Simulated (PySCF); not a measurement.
## Geometry relaxation of AlH4Cl

The run: geometry relaxation of AlH4Cl. Method and program: PBE0-D3(BJ)/ma-def2-SVP geometry optimisation, gas phase (PySCF 2.14.0).

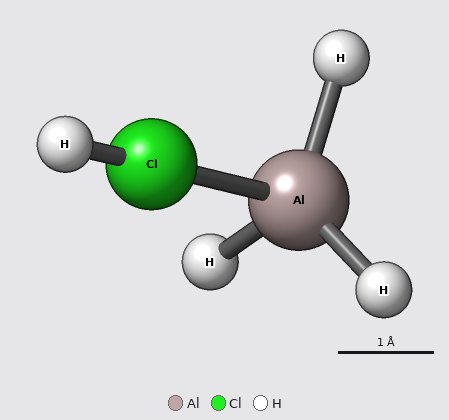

The input geometry (ball-and-stick view, seen at a tilt). Sticks mark near contacts.

Summary

| quantity | value |
| --- | --- |
| outcome | converged |
| total energy | −704.516145 hartree |
| dipole moment | 2.67 D |
| point group | C1 |
| hardware | 1 CPU thread, shared host |
| wall time | 11 s |
| peak memory | 0.39 GiB |

Input
```
{"job": {"xc": "PBE0", "basis": "ma-def2-SVP", "d3": "d3bj", "grid": 1, "kind": "geom"}, "charge": 0, "multiplicity": 1}
Al    -0.389364     0.025404    -0.052743
Cl     1.752911    -0.266443    -0.436185
H     -0.444431     1.547527    -0.440537
H     -0.367740    -0.361592     1.470935
H     -0.924384    -1.030700    -1.086431
H      3.003569    -0.435217    -0.671375
```

The first line tells a small driver script what to run in PySCF; the rest is the geometry in Å.

Launch command:
```bash
OMP_NUM_THREADS=1 python <driver script> task.json out
```

Log
```
step   0  E = -704.47420935  max force = 0.057184
step   1  E = -704.49329280  max force = 0.026505
step   2  E = -704.49984212  max force = 0.012744
step   3  E = -704.51032974  max force = 0.007289
step   4  E = -704.51312021  max force = 0.008551
step   5  E = -704.51403004  max force = 0.003514
step   6  E = -704.51481978  max force = 0.004638
step   7  E = -704.51524929  max force = 0.002910
step   8  E = -704.51584379  max force = 0.002114
step   9  E = -704.51602386  max force = 0.001375
step  10  E = -704.51611328  max force = 0.000611
step  11  E = -704.51613255  max force = 0.000564
step  12  E = -704.51614470  max force = 0.000168
optimisation converged
```

Trajectory as extended XYZ (Å, eV, eV/Å), 13 frames, from step=0 to step=12
```
6
Properties=species:S:1:pos:R:3:forces:R:3 step=0 energy=-19169.71965
Al   -0.3894    0.0254   -0.0527   -2.9405   0.4046   0.5166
Cl    1.7529   -0.2664   -0.4362    2.7388  -0.3756  -0.4505
H    -0.4444    1.5475   -0.4405   -0.0096   0.3152  -0.0805
H    -0.3677   -0.3616    1.4709    0.0170  -0.0800   0.3046
H    -0.9244   -1.0307   -1.0864   -0.0990  -0.2218  -0.2181
H     3.0036   -0.4352   -0.6714    0.2933  -0.0424  -0.0721
6
Properties=species:S:1:pos:R:3:forces:R:3 step=1 energy=-19170.23894
Al   -0.4898    0.0410   -0.0337   -1.3629   0.1701   0.2008
Cl    1.8978   -0.2852   -0.4546    1.3034  -0.1780  -0.1785
H    -0.5108    1.5722   -0.4368    0.0677   0.1188  -0.0343
H    -0.4317   -0.3602    1.4972    0.0824  -0.0316   0.1111
H    -0.9923   -1.0319   -1.0855    0.0302  -0.0941  -0.0959
H     3.1571   -0.4567   -0.7028   -0.1208   0.0148  -0.0032
6
Properties=species:S:1:pos:R:3:forces:R:3 step=2 energy=-19170.41715
Al   -0.5812    0.0498   -0.0142   -0.6553   0.1196   0.0658
Cl    1.9804   -0.2994   -0.4419    0.5030  -0.0634   0.1338
H    -0.5293    1.5885   -0.4144   -0.0116   0.0015  -0.0244
H    -0.4325   -0.3500    1.5192    0.0199  -0.0273  -0.0135
H    -1.0205   -1.0406   -1.0851   -0.0192  -0.0033  -0.0005
H     3.2036   -0.4701   -0.7913    0.1633  -0.0272  -0.1613
6
Properties=species:S:1:pos:R:3:forces:R:3 step=3 energy=-19170.70254
Al   -0.6734    0.0600    0.0730    0.3748   0.0338  -0.0844
Cl    2.2113   -0.3303   -0.3022    0.1672  -0.0445   0.2661
H    -0.5576    1.5967   -0.3214   -0.1511   0.0132  -0.0256
H    -0.3016   -0.3573    1.5673   -0.0869  -0.0280  -0.0217
H    -1.1105   -1.0343   -0.9910   -0.1344  -0.0046   0.0050
H     3.0238   -0.4628   -1.2947   -0.1695   0.0301  -0.1394
6
Properties=species:S:1:pos:R:3:forces:R:3 step=4 energy=-19170.77847
Al   -0.6245    0.0627    0.0903    0.4397  -0.0852  -0.0391
Cl    2.3547   -0.3486   -0.2045   -0.1183  -0.0069   0.0506
H    -0.5504    1.5965   -0.3323   -0.0879  -0.0079   0.0250
H    -0.2346   -0.3902    1.5694   -0.1448   0.0549   0.0072
H    -1.1038   -1.0304   -0.9653   -0.0475   0.0258   0.0109
H     2.7504   -0.4180   -1.4287   -0.0412   0.0193  -0.0545
6
Properties=species:S:1:pos:R:3:forces:R:3 step=5 energy=-19170.80323
Al   -0.5478    0.0607    0.0775    0.0560  -0.1542  -0.1762
Cl    2.3993   -0.3623   -0.1365   -0.1807   0.0165  -0.0251
H    -0.5483    1.5825   -0.3932    0.0609   0.0052   0.0720
H    -0.3451   -0.3828    1.5864    0.0009   0.0772   0.0976
H    -1.0188   -1.0435   -0.9811    0.0906   0.0432   0.0262
H     2.6700   -0.3763   -1.3982   -0.0276   0.0122   0.0056
6
Properties=species:S:1:pos:R:3:forces:R:3 step=6 energy=-19170.82472
Al   -0.4915    0.0421    0.0677    0.0183  -0.0481   0.0131
Cl    2.4023   -0.3850   -0.1210   -0.2385   0.0432  -0.0712
H    -0.4994    1.5667   -0.3946    0.0827  -0.0050  -0.0156
H    -0.4161   -0.3243    1.6115    0.0149  -0.0044   0.0376
H    -0.8889   -1.0802   -0.9974    0.0974   0.0185   0.0071
H     2.4988   -0.3385   -1.4081    0.0252  -0.0043   0.0290
6
Properties=species:S:1:pos:R:3:forces:R:3 step=7 energy=-19170.83641
Al   -0.4353    0.0202    0.0615   -0.1364   0.1496   0.0136
Cl    2.2905   -0.3949   -0.1073   -0.0078   0.0311   0.0653
H    -0.4251    1.5435   -0.4124    0.0860  -0.0269  -0.0767
H    -0.6233   -0.2356    1.6239    0.1348  -0.1172  -0.0256
H    -0.6929   -1.1266   -1.0113    0.0064  -0.0403  -0.0074
H     2.4855   -0.3240   -1.3829   -0.0831   0.0036   0.0309
6
Properties=species:S:1:pos:R:3:forces:R:3 step=8 energy=-19170.85258
Al   -0.4417    0.0235    0.0649    0.0471   0.0764   0.0828
Cl    2.3070   -0.3864   -0.1101   -0.1087   0.0317   0.0278
H    -0.3895    1.5433   -0.4200    0.0242  -0.0383  -0.0422
H    -0.5396   -0.2698    1.6291    0.0362  -0.0493  -0.0415
H    -0.7188   -1.1239   -1.0042   -0.0052  -0.0159  -0.0154
H     2.3716   -0.3051   -1.3967    0.0064  -0.0047  -0.0114
6
Properties=species:S:1:pos:R:3:forces:R:3 step=9 energy=-19170.85748
Al   -0.4402    0.0261    0.0657    0.0707   0.0086   0.0201
Cl    2.2813   -0.3732   -0.1001   -0.0705   0.0151   0.0169
H    -0.3690    1.5375   -0.4367   -0.0048  -0.0065  -0.0104
H    -0.5197   -0.2853    1.6261    0.0152  -0.0119  -0.0211
H    -0.7321   -1.1207   -1.0030   -0.0130  -0.0034  -0.0019
H     2.3643   -0.3044   -1.3867    0.0024  -0.0019  -0.0037
6
Properties=species:S:1:pos:R:3:forces:R:3 step=10 energy=-19170.85992
Al   -0.4245    0.0247    0.0634    0.0314  -0.0209  -0.0232
Cl    2.2458   -0.3617   -0.0850   -0.0074  -0.0020   0.0147
H    -0.3514    1.5302   -0.4557   -0.0192   0.0081   0.0152
H    -0.4994   -0.2949    1.6213    0.0040   0.0137  -0.0016
H    -0.7322   -1.1225   -1.0023   -0.0146   0.0010   0.0044
H     2.3424   -0.2968   -1.3710    0.0058   0.0002  -0.0095
6
Properties=species:S:1:pos:R:3:forces:R:3 step=11 energy=-19170.86044
Al   -0.4286    0.0250    0.0620    0.0222  -0.0253  -0.0290
Cl    2.2409   -0.3592   -0.0864   -0.0015  -0.0033   0.0010
H    -0.3709    1.5318   -0.4539   -0.0110   0.0116   0.0138
H    -0.4753   -0.2983    1.6199    0.0004   0.0133   0.0053
H    -0.7552   -1.1206   -1.0000   -0.0049   0.0014   0.0068
H     2.3710   -0.2998   -1.3702   -0.0052   0.0023   0.0021
6
Properties=species:S:1:pos:R:3:forces:R:3 step=12 energy=-19170.86077
Al   -0.4245    0.0223    0.0608    0.0031  -0.0086  -0.0029
Cl    2.2377   -0.3603   -0.0900    0.0011   0.0007  -0.0049
H    -0.3825    1.5312   -0.4514   -0.0011   0.0030   0.0010
H    -0.4605   -0.2928    1.6210   -0.0005   0.0024   0.0025
H    -0.7570   -1.1265   -0.9954   -0.0011   0.0012   0.0028
H     2.3688   -0.2941   -1.3733   -0.0015   0.0013   0.0015
```

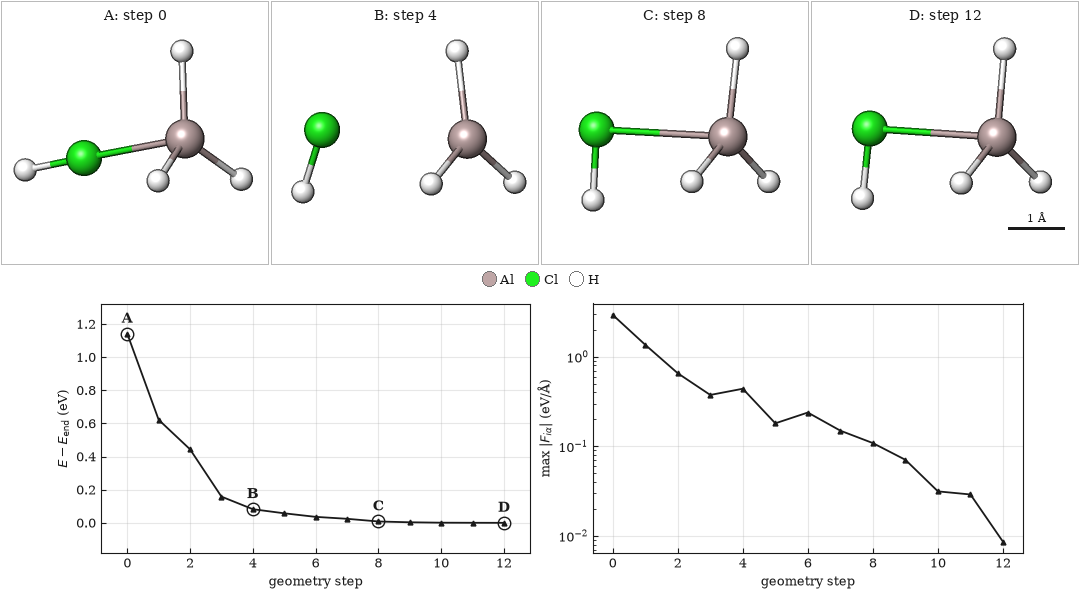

Frames of the relaxation (ball-and-stick view, seen at a tilt) above the curves, on which the letters mark them (steps are counted from 0).

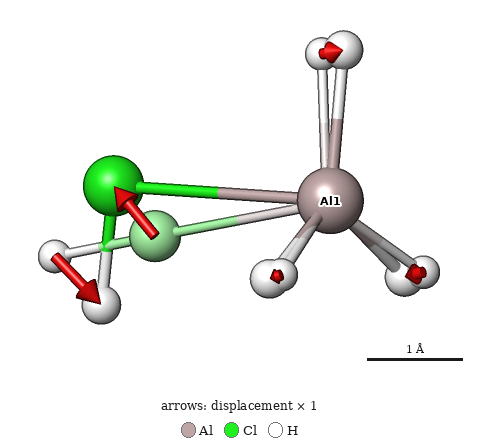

Start (faint) and end (solid) with the displacements as red arrows, at true length (ball-and-stick view, seen at a tilt). The two geometries are laid on each other by the best rigid fit. After 12 geometry steps the energy has fallen by 1.141 eV. The largest force component goes from 2.9 to 0.0086 eV/Å. The atom that moves furthest after the best rigid fit is H6 (0.74 Å). Largest moves by element: H 0.74 Å, Cl 0.71 Å, Al 0.06 Å. Among the contacts that change: Al1–Cl2 2.196 → 2.694 Å, Al1–H5 1.572 → 1.596 Å, Al1–H3 1.572 → 1.594 Å, Cl2–H6 1.284 → 1.292 Å. Among the angles that change: Al1–Cl2–H6 179.5° → 98.5°, Cl2–Al1–H4 97.1° → 92.8°, Cl2–Al1–H5 97.4° → 93.8°. (Atoms are counted from 1 in the order of the input.)

Hardware used: one thread of AMD EPYC 7B13. The machine was shared with other jobs.
